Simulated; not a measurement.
**Molecular dynamics, with input and output: BH4Br (part 1 of 4)**

- system: BH4Br
- method: RKS revPBE/def2-TZVP

It belongs to a series of runs on one base structure; here: dynamics from the highest image of the converged band.

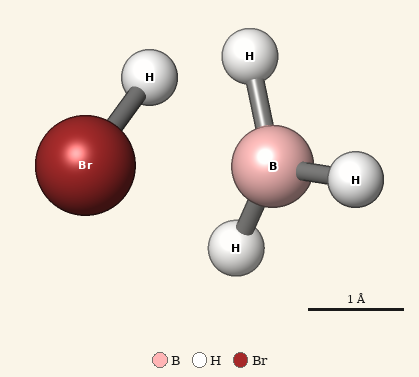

**Figure 1.** The input geometry (ball-and-stick view, seen at a tilt). Bond lengths as drawn: Br–H 1.51 Å and B–H 1.20 to 1.23 Å.

### Input
```yaml
crystal:
  periodic: [false, false, false]
  atoms:
    - { symbol: B, position_ang: [-0.030271, -0.007518, 0.102448] }
    - { symbol: H, position_ang: [-0.039012, 0.387309, 1.27031] }
    - { symbol: H, position_ang: [1.011159, 0.089981, -0.478902] }
    - { symbol: H, position_ang: [-1.097556, -0.100971, -0.430533] }
    - { symbol: Br, position_ang: [0.202492, -2.417461, 0.860694] }
    - { symbol: H, position_ang: [0.089187, -1.03664, 1.465184] }
basis:
  gaussian: { orbitals: def2-TZVP }
hamiltonian:
  xc: revpbe
md:
  timestep: 0.5
  n_steps: 200
  ensemble: nve
  temperature: 100.0
  initial_velocities: maxwell_boltzmann
  seed: 5440
```

Command:
```bash
dft run input.yaml --threads 2 --pin off --max-ram 3072MiB --backend cpu --events-out ev --progress --plain --runs-dir out
```

### The program's output
```
Engine: dft, x86_64-unknown-linux-gnu
Functional definition: revPBE
  parameter kappa = 1.245
  parameter beta = 0.06672455060314922
  exchange = pbe_x(kappa = kappa, mu = beta*pi^2/3)
  correlation = pbe_c(beta = beta)
721 factors; their error is unknown
mean field evaluation 1: about -70775.8502 eV, gradient 3.8e1 eV
mean field evaluation 2: about -70768.7660 eV, gradient 5.8e1 eV
mean field evaluation 4: about -70780.6213 eV, gradient 3.9e0 eV
mean field evaluation 8: about -70780.6562 eV, gradient 2.6e-2 eV
mean field evaluation 16: about -70780.6267 eV, gradient 8.9e-5 eV
mean field -70780.62668452 eV, -2601.1400538241 hartree, gradient 2.0e-5 eV, S^2 0.000000; 0 other end points of the search recorded, 0 dependent functions left out
the calculation of the forces begins
reference -70780.62672991 eV, -2601.1400554924 hartree; 22, 22 occupied and 81, 81 virtual orbitals, 721 factors
md step     0: t =     0.00 fs  T =   100.0 K  F+E_penalty+E_count = -70780.62668452 eV  E_kin = 0.051704 eV  conserved = -70780.57498052 eV  (27 SCF iters)
these checks for a lower state are left out or cut short: starts, cluster_reference, orbital_swaps, neighbouring_geometries, increment
721 factors; their error is unknown
mean field -70780.62537835 eV, -2601.1400058232 hartree, gradient 1.4e-5 eV, S^2 0.000000; 0 other end points of the search recorded, 0 dependent functions left out
the calculation of the forces begins
reference -70780.62542370 eV, -2601.1400074901 hartree; 22, 22 occupied and 81, 81 virtual orbitals, 721 factors
md step     1: t =     0.50 fs  T =    97.5 K  F+E_penalty+E_count = -70780.62537835 eV  E_kin = 0.050409 eV  conserved = -70780.57496948 eV  (30 SCF iters)
[... from here on the SCF iterations and repeated set-up lines of each step are left out, up to the last step ...]
md step     2: t =     1.00 fs  T =    90.1 K  F+E_penalty+E_count = -70780.62150512 eV  E_kin = 0.046578 eV  conserved = -70780.57492728 eV  (30 SCF iters)
md step     3: t =     1.50 fs  T =    79.1 K  F+E_penalty+E_count = -70780.61574441 eV  E_kin = 0.040883 eV  conserved = -70780.57486148 eV  (30 SCF iters)
md step     4: t =     2.00 fs  T =    66.4 K  F+E_penalty+E_count = -70780.60914192 eV  E_kin = 0.034356 eV  conserved = -70780.57478616 eV  (30 SCF iters)
md step     5: t =     2.50 fs  T =    54.5 K  F+E_penalty+E_count = -70780.60288734 eV  E_kin = 0.028169 eV  conserved = -70780.57471865 eV  (30 SCF iters)
md step     6: t =     3.00 fs  T =    45.2 K  F+E_penalty+E_count = -70780.59804228 eV  E_kin = 0.023367 eV  conserved = -70780.57467525 eV  (30 SCF iters)
md step     7: t =     3.50 fs  T =    39.9 K  F+E_penalty+E_count = -70780.59528954 eV  E_kin = 0.020624 eV  conserved = -70780.57466580 eV  (30 SCF iters)
md step     8: t =     4.00 fs  T =    38.9 K  F+E_penalty+E_count = -70780.59477949 eV  E_kin = 0.020089 eV  conserved = -70780.57469099 eV  (30 SCF iters)
md step     9: t =     4.50 fs  T =    41.3 K  F+E_penalty+E_count = -70780.59611882 eV  E_kin = 0.021377 eV  conserved = -70780.57474221 eV  (30 SCF iters)
md step    10: t =     5.00 fs  T =    45.8 K  F+E_penalty+E_count = -70780.59850292 eV  E_kin = 0.023698 eV  conserved = -70780.57480456 eV  (30 SCF iters)
md step    11: t =     5.50 fs  T =    50.5 K  F+E_penalty+E_count = -70780.60094701 eV  E_kin = 0.026086 eV  conserved = -70780.57486143 eV  (30 SCF iters)
md step    12: t =     6.00 fs  T =    53.5 K  F+E_penalty+E_count = -70780.60254455 eV  E_kin = 0.027645 eV  conserved = -70780.57489933 eV  (30 SCF iters)
md step    13: t =     6.50 fs  T =    53.7 K  F+E_penalty+E_count = -70780.60268117 eV  E_kin = 0.027770 eV  conserved = -70780.57491070 eV  (30 SCF iters)
md step    14: t =     7.00 fs  T =    50.8 K  F+E_penalty+E_count = -70780.60115658 eV  E_kin = 0.026262 eV  conserved = -70780.57489491 eV  (30 SCF iters)
md step    15: t =     7.50 fs  T =    45.1 K  F+E_penalty+E_count = -70780.59819844 eV  E_kin = 0.023341 eV  conserved = -70780.57485733 eV  (30 SCF iters)
md step    16: t =     8.00 fs  T =    37.9 K  F+E_penalty+E_count = -70780.59438210 eV  E_kin = 0.019575 eV  conserved = -70780.57480714 eV  (30 SCF iters)
md step    17: t =     8.50 fs  T =    30.4 K  F+E_penalty+E_count = -70780.59048756 eV  E_kin = 0.015733 eV  conserved = -70780.57475501 eV  (30 SCF iters)
md step    18: t =     9.00 fs  T =    24.4 K  F+E_penalty+E_count = -70780.58733093 eV  E_kin = 0.012620 eV  conserved = -70780.57471104 eV  (27 SCF iters)
md step    19: t =     9.50 fs  T =    21.1 K  F+E_penalty+E_count = -70780.58560353 eV  E_kin = 0.010920 eV  conserved = -70780.57468320 eV  (30 SCF iters)
md step    20: t =    10.00 fs  T =    21.4 K  F+E_penalty+E_count = -70780.58574423 eV  E_kin = 0.011068 eV  conserved = -70780.57467630 eV  (30 SCF iters)
md step    21: t =    10.50 fs  T =    25.5 K  F+E_penalty+E_count = -70780.58786144 eV  E_kin = 0.013170 eV  conserved = -70780.57469154 eV  (30 SCF iters)
md step    22: t =    11.00 fs  T =    32.9 K  F+E_penalty+E_count = -70780.59171321 eV  E_kin = 0.016987 eV  conserved = -70780.57472657 eV  (30 SCF iters)
md step    23: t =    11.50 fs  T =    42.5 K  F+E_penalty+E_count = -70780.59674630 eV  E_kin = 0.021971 eV  conserved = -70780.57477537 eV  (30 SCF iters)
md step    24: t =    12.00 fs  T =    52.9 K  F+E_penalty+E_count = -70780.60219079 eV  E_kin = 0.027361 eV  conserved = -70780.57482942 eV  (30 SCF iters)
md step    25: t =    12.50 fs  T =    62.5 K  F+E_penalty+E_count = -70780.60719655 eV  E_kin = 0.032318 eV  conserved = -70780.57487875 eV  (30 SCF iters)
md step    26: t =    13.00 fs  T =    69.8 K  F+E_penalty+E_count = -70780.61099204 eV  E_kin = 0.036078 eV  conserved = -70780.57491362 eV  (30 SCF iters)
md step    27: t =    13.50 fs  T =    73.7 K  F+E_penalty+E_count = -70780.61303743 eV  E_kin = 0.038111 eV  conserved = -70780.57492668 eV  (30 SCF iters)
md step    28: t =    14.00 fs  T =    73.9 K  F+E_penalty+E_count = -70780.61313844 eV  E_kin = 0.038223 eV  conserved = -70780.57491498 eV  (30 SCF iters)
md step    29: t =    14.50 fs  T =    70.8 K  F+E_penalty+E_count = -70780.61148991 eV  E_kin = 0.036609 eV  conserved = -70780.57488131 eV  (30 SCF iters)
md step    30: t =    15.00 fs  T =    65.4 K  F+E_penalty+E_count = -70780.60862977 eV  E_kin = 0.033796 eV  conserved = -70780.57483401 eV  (30 SCF iters)
md step    31: t =    15.50 fs  T =    59.0 K  F+E_penalty+E_count = -70780.60530660 eV  E_kin = 0.030521 eV  conserved = -70780.57478515 eV  (30 SCF iters)
md step    32: t =    16.00 fs  T =    53.3 K  F+E_penalty+E_count = -70780.60229083 eV  E_kin = 0.027544 eV  conserved = -70780.57474717 eV  (30 SCF iters)
md step    33: t =    16.50 fs  T =    49.2 K  F+E_penalty+E_count = -70780.60018093 eV  E_kin = 0.025452 eV  conserved = -70780.57472924 eV  (30 SCF iters)
md step    34: t =    17.00 fs  T =    47.4 K  F+E_penalty+E_count = -70780.59926071 eV  E_kin = 0.024526 eV  conserved = -70780.57473460 eV  (30 SCF iters)
md step    35: t =    17.50 fs  T =    47.7 K  F+E_penalty+E_count = -70780.59944844 eV  E_kin = 0.024689 eV  conserved = -70780.57475991 eV  (30 SCF iters)
md step    36: t =    18.00 fs  T =    49.4 K  F+E_penalty+E_count = -70780.60034744 eV  E_kin = 0.025551 eV  conserved = -70780.57479682 eV  (28 SCF iters)
md step    37: t =    18.50 fs  T =    51.3 K  F+E_penalty+E_count = -70780.60137552 eV  E_kin = 0.026541 eV  conserved = -70780.57483476 eV  (30 SCF iters)
md step    38: t =    19.00 fs  T =    52.3 K  F+E_penalty+E_count = -70780.60192998 eV  E_kin = 0.027066 eV  conserved = -70780.57486397 eV  (30 SCF iters)
md step    39: t =    19.50 fs  T =    51.6 K  F+E_penalty+E_count = -70780.60154161 eV  E_kin = 0.026664 eV  conserved = -70780.57487769 eV  (30 SCF iters)
md step    40: t =    20.00 fs  T =    48.6 K  F+E_penalty+E_count = -70780.59998255 eV  E_kin = 0.025109 eV  conserved = -70780.57487326 eV  (30 SCF iters)
md step    41: t =    20.50 fs  T =    43.4 K  F+E_penalty+E_count = -70780.59731105 eV  E_kin = 0.022459 eV  conserved = -70780.57485194 eV  (30 SCF iters)
md step    42: t =    21.00 fs  T =    36.8 K  F+E_penalty+E_count = -70780.59385309 eV  E_kin = 0.019035 eV  conserved = -70780.57481827 eV  (30 SCF iters)
md step    43: t =    21.50 fs  T =    29.7 K  F+E_penalty+E_count = -70780.59013238 eV  E_kin = 0.015354 eV  conserved = -70780.57477863 eV  (30 SCF iters)
md step    44: t =    22.00 fs  T =    23.3 K  F+E_penalty+E_count = -70780.58676798 eV  E_kin = 0.012028 eV  conserved = -70780.57474048 eV  (30 SCF iters)
md step    45: t =    22.50 fs  T =    18.7 K  F+E_penalty+E_count = -70780.58435796 eV  E_kin = 0.009647 eV  conserved = -70780.57471060 eV  (30 SCF iters)
md step    46: t =    23.00 fs  T =    16.8 K  F+E_penalty+E_count = -70780.58337082 eV  E_kin = 0.008676 eV  conserved = -70780.57469433 eV  (23 SCF iters)
md step    47: t =    23.50 fs  T =    18.1 K  F+E_penalty+E_count = -70780.58406062 eV  E_kin = 0.009366 eV  conserved = -70780.57469469 eV  (23 SCF iters)
md step    48: t =    24.00 fs  T =    22.6 K  F+E_penalty+E_count = -70780.58641964 eV  E_kin = 0.011708 eV  conserved = -70780.57471178 eV  (22 SCF iters)
md step    49: t =    24.50 fs  T =    29.9 K  F+E_penalty+E_count = -70780.59017736 eV  E_kin = 0.015435 eV  conserved = -70780.57474277 eV  (30 SCF iters)
md step    50: t =    25.00 fs  T =    38.8 K  F+E_penalty+E_count = -70780.59484735 eV  E_kin = 0.020065 eV  conserved = -70780.57478188 eV  (30 SCF iters)
md step    51: t =    25.50 fs  T =    48.3 K  F+E_penalty+E_count = -70780.59981752 eV  E_kin = 0.024996 eV  conserved = -70780.57482170 eV  (30 SCF iters)
md step    52: t =    26.00 fs  T =    57.3 K  F+E_penalty+E_count = -70780.60446789 eV  E_kin = 0.029614 eV  conserved = -70780.57485437 eV  (30 SCF iters)
md step    53: t =    26.50 fs  T =    64.6 K  F+E_penalty+E_count = -70780.60829379 eV  E_kin = 0.033420 eV  conserved = -70780.57487340 eV  (30 SCF iters)
md step    54: t =    27.00 fs  T =    69.9 K  F+E_penalty+E_count = -70780.61100558 eV  E_kin = 0.036130 eV  conserved = -70780.57487552 eV  (30 SCF iters)
md step    55: t =    27.50 fs  T =    72.9 K  F+E_penalty+E_count = -70780.61257773 eV  E_kin = 0.037716 eV  conserved = -70780.57486189 eV  (30 SCF iters)
md step    56: t =    28.00 fs  T =    74.3 K  F+E_penalty+E_count = -70780.61322917 eV  E_kin = 0.038391 eV  conserved = -70780.57483797 eV  (28 SCF iters)
md step    57: t =    28.50 fs  T =    74.5 K  F+E_penalty+E_count = -70780.61333715 eV  E_kin = 0.038525 eV  conserved = -70780.57481205 eV  (30 SCF iters)
md step    58: t =    29.00 fs  T =    74.5 K  F+E_penalty+E_count = -70780.61330794 eV  E_kin = 0.038515 eV  conserved = -70780.57479260 eV  (30 SCF iters)
md step    59: t =    29.50 fs  T =    74.8 K  F+E_penalty+E_count = -70780.61344573 eV  E_kin = 0.038660 eV  conserved = -70780.57478524 eV  (30 SCF iters)
md step    60: t =    30.00 fs  T =    75.6 K  F+E_penalty+E_count = -70780.61386400 eV  E_kin = 0.039073 eV  conserved = -70780.57479142 eV  (30 SCF iters)
md step    61: t =    30.50 fs  T =    76.7 K  F+E_penalty+E_count = -70780.61446587 eV  E_kin = 0.039658 eV  conserved = -70780.57480756 eV  (30 SCF iters)
md step    62: t =    31.00 fs  T =    77.7 K  F+E_penalty+E_count = -70780.61499695 eV  E_kin = 0.040170 eV  conserved = -70780.57482729 eV  (30 SCF iters)
md step    63: t =    31.50 fs  T =    77.9 K  F+E_penalty+E_count = -70780.61514348 eV  E_kin = 0.040300 eV  conserved = -70780.57484384 eV  (30 SCF iters)
md step    64: t =    32.00 fs  T =    76.9 K  F+E_penalty+E_count = -70780.61463773 eV  E_kin = 0.039785 eV  conserved = -70780.57485231 eV  (30 SCF iters)
md step    65: t =    32.50 fs  T =    74.4 K  F+E_penalty+E_count = -70780.61333590 eV  E_kin = 0.038485 eV  conserved = -70780.57485051 eV  (30 SCF iters)
md step    66: t =    33.00 fs  T =    70.4 K  F+E_penalty+E_count = -70780.61125245 eV  E_kin = 0.036412 eV  conserved = -70780.57483998 eV  (30 SCF iters)
md step    67: t =    33.50 fs  T =    65.2 K  F+E_penalty+E_count = -70780.60854703 eV  E_kin = 0.033724 eV  conserved = -70780.57482274 eV  (30 SCF iters)
md step    68: t =    34.00 fs  T =    59.3 K  F+E_penalty+E_count = -70780.60548561 eV  E_kin = 0.030683 eV  conserved = -70780.57480250 eV  (30 SCF iters)
md step    69: t =    34.50 fs  T =    53.4 K  F+E_penalty+E_count = -70780.60238418 eV  E_kin = 0.027601 eV  conserved = -70780.57478274 eV  (30 SCF iters)
md step    70: t =    35.00 fs  T =    47.9 K  F+E_penalty+E_count = -70780.59955319 eV  E_kin = 0.024787 eV  conserved = -70780.57476642 eV  (30 SCF iters)
md step    71: t =    35.50 fs  T =    43.5 K  F+E_penalty+E_count = -70780.59724887 eV  E_kin = 0.022493 eV  conserved = -70780.57475581 eV  (30 SCF iters)
md step    72: t =    36.00 fs  T =    40.4 K  F+E_penalty+E_count = -70780.59563622 eV  E_kin = 0.020884 eV  conserved = -70780.57475238 eV  (30 SCF iters)
md step    73: t =    36.50 fs  T =    38.7 K  F+E_penalty+E_count = -70780.59476661 eV  E_kin = 0.020010 eV  conserved = -70780.57475643 eV  (30 SCF iters)
md step    74: t =    37.00 fs  T =    38.3 K  F+E_penalty+E_count = -70780.59457357 eV  E_kin = 0.019807 eV  conserved = -70780.57476691 eV  (30 SCF iters)
md step    75: t =    37.50 fs  T =    38.9 K  F+E_penalty+E_count = -70780.59488997 eV  E_kin = 0.020108 eV  conserved = -70780.57478153 eV  (28 SCF iters)
md step    76: t =    38.00 fs  T =    40.0 K  F+E_penalty+E_count = -70780.59548653 eV  E_kin = 0.020690 eV  conserved = -70780.57479669 eV  (30 SCF iters)
md step    77: t =    38.50 fs  T =    41.2 K  F+E_penalty+E_count = -70780.59612854 eV  E_kin = 0.021320 eV  conserved = -70780.57480838 eV  (30 SCF iters)
md step    78: t =    39.00 fs  T =    42.2 K  F+E_penalty+E_count = -70780.59663966 eV  E_kin = 0.021827 eV  conserved = -70780.57481295 eV  (30 SCF iters)
md step    79: t =    39.50 fs  T =    42.8 K  F+E_penalty+E_count = -70780.59695754 eV  E_kin = 0.022149 eV  conserved = -70780.57480841 eV  (30 SCF iters)
md step    80: t =    40.00 fs  T =    43.3 K  F+E_penalty+E_count = -70780.59716239 eV  E_kin = 0.022367 eV  conserved = -70780.57479557 eV  (30 SCF iters)
md step    81: t =    40.50 fs  T =    43.9 K  F+E_penalty+E_count = -70780.59746282 eV  E_kin = 0.022685 eV  conserved = -70780.57477823 eV  (30 SCF iters)
md step    82: t =    41.00 fs  T =    45.2 K  F+E_penalty+E_count = -70780.59813484 eV  E_kin = 0.023372 eV  conserved = -70780.57476258 eV  (30 SCF iters)
md step    83: t =    41.50 fs  T =    47.7 K  F+E_penalty+E_count = -70780.59942534 eV  E_kin = 0.024670 eV  conserved = -70780.57475530 eV  (30 SCF iters)
md step    84: t =    42.00 fs  T =    51.6 K  F+E_penalty+E_count = -70780.60144873 eV  E_kin = 0.026688 eV  conserved = -70780.57476119 eV  (30 SCF iters)
md step    85: t =    42.50 fs  T =    56.7 K  F+E_penalty+E_count = -70780.60411423 eV  E_kin = 0.029333 eV  conserved = -70780.57478094 eV  (30 SCF iters)
md step    86: t =    43.00 fs  T =    62.5 K  F+E_penalty+E_count = -70780.60711602 eV  E_kin = 0.032306 eV  conserved = -70780.57481040 eV  (30 SCF iters)
md step    87: t =    43.50 fs  T =    68.0 K  F+E_penalty+E_count = -70780.60999763 eV  E_kin = 0.035156 eV  conserved = -70780.57484165 eV  (30 SCF iters)
md step    88: t =    44.00 fs  T =    72.3 K  F+E_penalty+E_count = -70780.61227346 eV  E_kin = 0.037408 eV  conserved = -70780.57486579 eV  (30 SCF iters)
md step    89: t =    44.50 fs  T =    74.8 K  F+E_penalty+E_count = -70780.61356590 eV  E_kin = 0.038690 eV  conserved = -70780.57487606 eV  (30 SCF iters)
md step    90: t =    45.00 fs  T =    75.1 K  F+E_penalty+E_count = -70780.61370958 eV  E_kin = 0.038839 eV  conserved = -70780.57487025 eV  (30 SCF iters)
md step    91: t =    45.50 fs  T =    73.4 K  F+E_penalty+E_count = -70780.61278696 eV  E_kin = 0.037936 eV  conserved = -70780.57485117 eV  (30 SCF iters)
md step    92: t =    46.00 fs  T =    70.1 K  F+E_penalty+E_count = -70780.61108726 eV  E_kin = 0.036262 eV  conserved = -70780.57482522 eV  (30 SCF iters)
md step    93: t =    46.50 fs  T =    66.2 K  F+E_penalty+E_count = -70780.60900954 eV  E_kin = 0.034210 eV  conserved = -70780.57479982 eV  (30 SCF iters)
md step    94: t =    47.00 fs  T =    62.2 K  F+E_penalty+E_count = -70780.60694847 eV  E_kin = 0.032168 eV  conserved = -70780.57478094 eV  (28 SCF iters)
md step    95: t =    47.50 fs  T =    58.9 K  F+E_penalty+E_count = -70780.60520083 eV  E_kin = 0.030429 eV  conserved = -70780.57477154 eV  (30 SCF iters)
md step    96: t =    48.00 fs  T =    56.4 K  F+E_penalty+E_count = -70780.60391608 eV  E_kin = 0.029144 eV  conserved = -70780.57477172 eV  (30 SCF iters)
md step    97: t =    48.50 fs  T =    54.8 K  F+E_penalty+E_count = -70780.60309279 eV  E_kin = 0.028314 eV  conserved = -70780.57477919 eV  (30 SCF iters)
md step    98: t =    49.00 fs  T =    53.8 K  F+E_penalty+E_count = -70780.60261007 eV  E_kin = 0.027819 eV  conserved = -70780.57479099 eV  (30 SCF iters)
md step    99: t =    49.50 fs  T =    53.1 K  F+E_penalty+E_count = -70780.60227415 eV  E_kin = 0.027470 eV  conserved = -70780.57480417 eV  (30 SCF iters)
md step   100: t =    50.00 fs  T =    52.3 K  F+E_penalty+E_count = -70780.60186720 eV  E_kin = 0.027051 eV  conserved = -70780.57481594 eV  (30 SCF iters)
md step   101: t =    50.50 fs  T =    51.0 K  F+E_penalty+E_count = -70780.60119237 eV  E_kin = 0.026369 eV  conserved = -70780.57482379 eV  (30 SCF iters)
md step   102: t =    51.00 fs  T =    48.9 K  F+E_penalty+E_count = -70780.60011504 eV  E_kin = 0.025289 eV  conserved = -70780.57482594 eV  (30 SCF iters)
md step   103: t =    51.50 fs  T =    46.0 K  F+E_penalty+E_count = -70780.59859865 eV  E_kin = 0.023778 eV  conserved = -70780.57482025 eV  (30 SCF iters)
md step   104: t =    52.00 fs  T =    42.4 K  F+E_penalty+E_count = -70780.59673658 eV  E_kin = 0.021931 eV  conserved = -70780.57480557 eV  (30 SCF iters)
md step   105: t =    52.50 fs  T =    38.7 K  F+E_penalty+E_count = -70780.59476823 eV  E_kin = 0.019986 eV  conserved = -70780.57478240 eV  (30 SCF iters)
md step   106: t =    53.00 fs  T =    35.4 K  F+E_penalty+E_count = -70780.59306829 eV  E_kin = 0.018315 eV  conserved = -70780.57475361 eV  (30 SCF iters)
md step   107: t =    53.50 fs  T =    33.6 K  F+E_penalty+E_count = -70780.59209833 eV  E_kin = 0.017374 eV  conserved = -70780.57472465 eV  (30 SCF iters)
md step   108: t =    54.00 fs  T =    34.1 K  F+E_penalty+E_count = -70780.59231873 eV  E_kin = 0.017616 eV  conserved = -70780.57470280 eV  (30 SCF iters)
md step   109: t =    54.50 fs  T =    37.5 K  F+E_penalty+E_count = -70780.59407363 eV  E_kin = 0.019378 eV  conserved = -70780.57469545 eV  (30 SCF iters)
```

Cost: the revPBE/def2-TZVP dynamics run behind this (6 atoms in its input) took 6.5 min on 2 threads of Intel Xeon Platinum 8259CL (Skylake/Cascade Lake), with a peak memory of 0.17 GiB. The host was shared with other jobs. The program was a development build.
